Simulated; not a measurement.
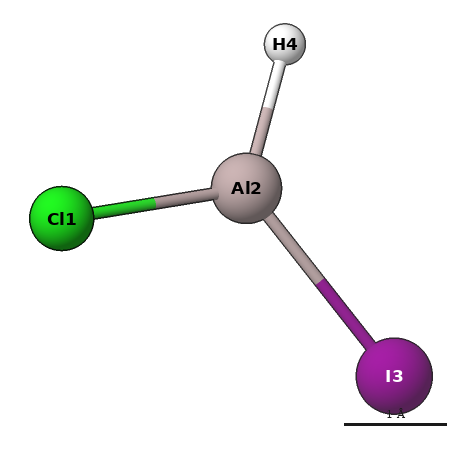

(Drawn from a calculation with the program.)

Orthographic view with a scale bar. Geometry: moved along internal coordinates away from the minimum.

Write Cartesian coordinates in Å in the frame of the picture: x to the right, y up, z towards the viewer, origin at the mean of the atomic positions.

```xyz
4
AlClHI
Cl  -1.83  -0.12   0.93
Al   0.00   0.18  -0.04
I    1.45  -1.67  -0.30
H    0.38   1.60  -0.58
```

Timing: the run behind this (4 atoms in its input) took 0.7 s on 2 threads (processor not recorded). The program was a development build.
